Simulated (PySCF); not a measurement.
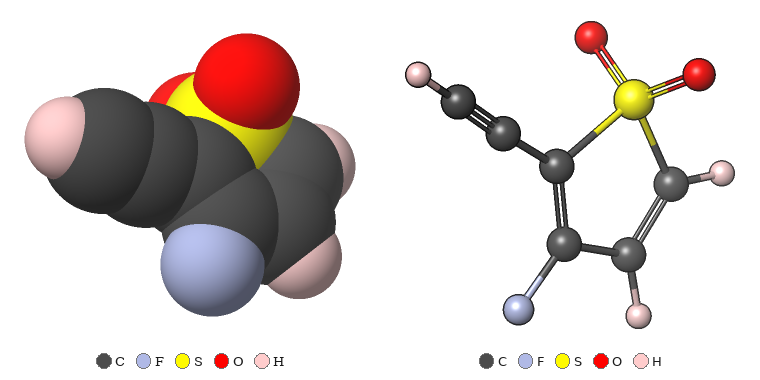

The same structure drawn twice, from different directions.

Computed geometry: PBE0-D3(BJ)/def2-SVP optimisation. No frequency run is at hand to confirm it as a minimum.

Which formula does it have?

Answer. C6H3FO2S, 13 atoms: 6 carbon, 3 hydrogen, 1 fluorine, 2 oxygen and 1 sulfur.

What is the point group of this geometry?

Answer. Cs.

How many bonds of each kind are drawn?

Answer. 5 C–C, 3 C–H, 2 C–S, 2 O–S, 1 C–F.

Does it have rings?

Answer. Independent rings (smallest set): 1 of 5 members.

The parts below concern this one geometry. Atoms keep their numbers from picture to picture.

Geometry

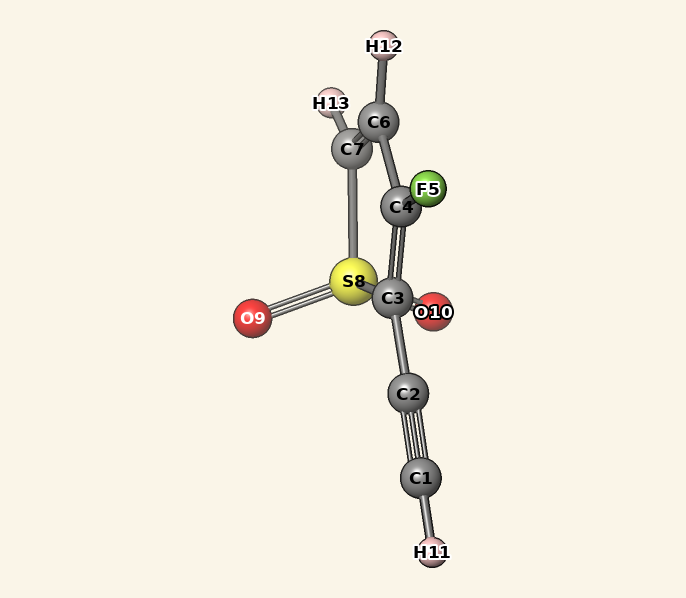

S8 lies behind C3. The molecule seen a little off the C3–S8 bond, C3 in front. Atoms fade into the background with distance from the viewer. No frequency run is at hand to confirm it as a minimum.

What is the torsion angle C4–C3–S8–O9? The sign is positive where the front bond must turn clockwise to cover the back bond.

Answer. −112°, anticlinal.

Charges

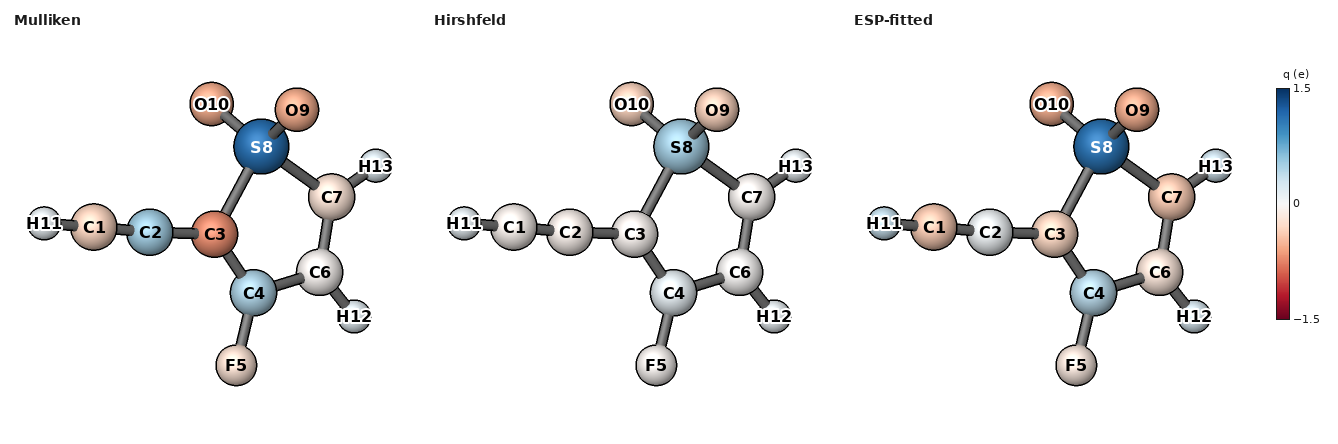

Atomic charges of one calculation by 3 schemes, on one colour scale. No frequency run is at hand to confirm it as a minimum. Method: PBE0/pcSseg-1 in acetonitrile (IEF-PCM) (PySCF 2.14.0).

On which atom do the schemes disagree most?

Answer. On C3 (from −0.70 to −0.06 e).

List the charges (e), one line for each set of equivalent atoms.

```tsv
atom	Mulliken	Hirshfeld	ESP-fitted
C1	−0.32	−0.07	−0.38
C2	0.52	−0.07	0.07
C3	−0.70	−0.06	−0.31
C4	0.46	0.12	0.42
F5	−0.22	−0.04	−0.14
C6	−0.04	−0.02	−0.18
C7	−0.21	−0.04	−0.38
S8	1.13	0.51	1.11
O9, O10	−0.54	−0.33	−0.53
H11	0.11	0.12	0.34
H12	0.16	0.10	0.24
H13	0.19	0.10	0.29
```

Ring current

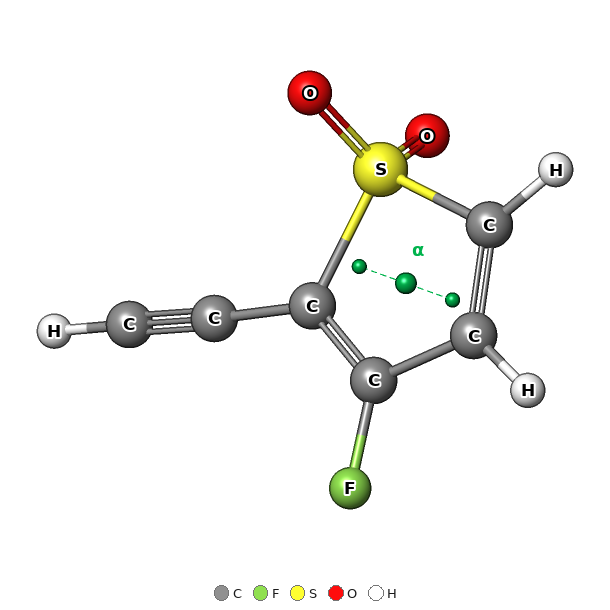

The small points mark where nucleus-independent chemical shifts (NICS) were computed: at the centre of each lettered ring and 1 Å above and below it. No frequency run is at hand to confirm it as a minimum. Properties computed with GIAO PBE0/pcSseg-1 NMR shielding, non-relativistic, IEF-PCM acetonitrile (PySCF 2.14.0).

Give NICS(0), NICS(1) and the out-of-plane component NICS(1)zz for each ring (means of the two sides).

```json
{"ring": "α", "members": "C4S", "NICS(0)": "−2.7", "NICS(1)": "−2.4", "NICS(1)zz": "2.1"}
```

Values in ppm.

What do the values say about the ring currents?

Answer. Ring α: weak, as in a non-aromatic ring. NICS is one index among several.

Dipole moment

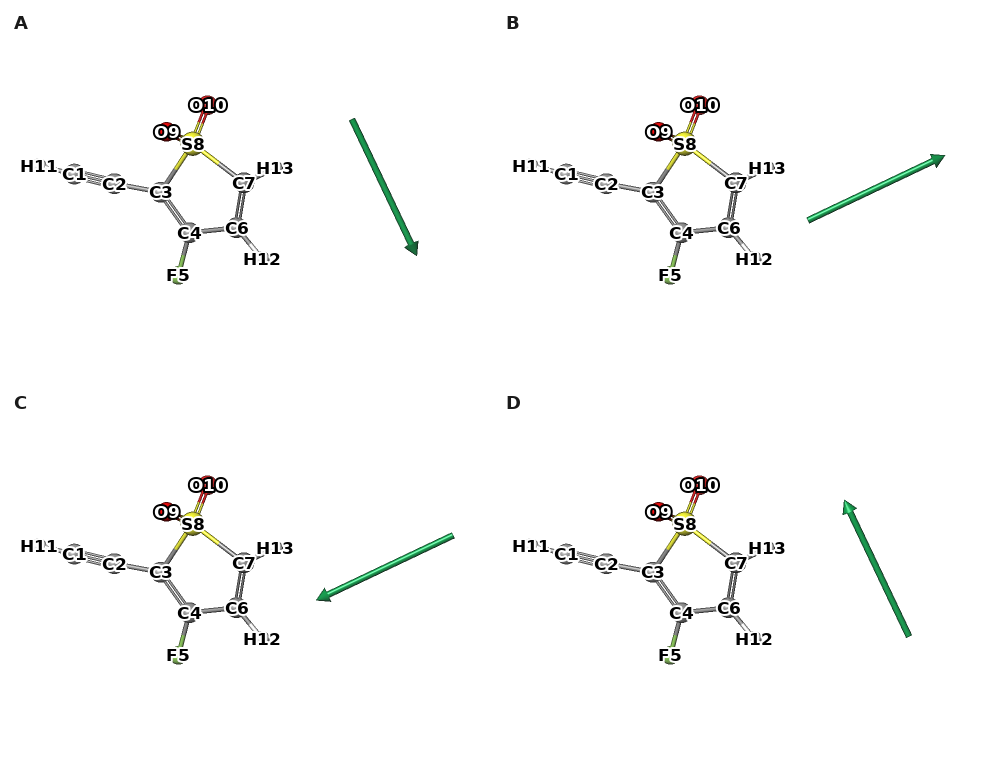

The same molecule four times, each with an arrow. No frequency run is at hand to confirm it as a minimum. Method: PBE0/pcSseg-1 in chloroform (IEF-PCM) (PySCF 2.14.0).

Which arrow points along the dipole moment, from the negative to the positive end?

Answer. A. The dipole moment is 4.48 D; it points from the side of H11 to the side of H12 (the outermost atoms at the two ends).

Mulliken values depend strongly on the basis set and can even reverse the polarity of a bond.

Wall-clock times with 13 atoms in the input: PBE0/pcSseg-1 NMR shielding (2 runs), 53 to 64 s each; PBE0-D3(BJ)/def2-SVP geometry optimisation, 3.9 min. They ran on one thread of Arm Neoverse N1. The times give a sense of scale, and aren't a controlled comparison. The hosts were shared with other jobs.
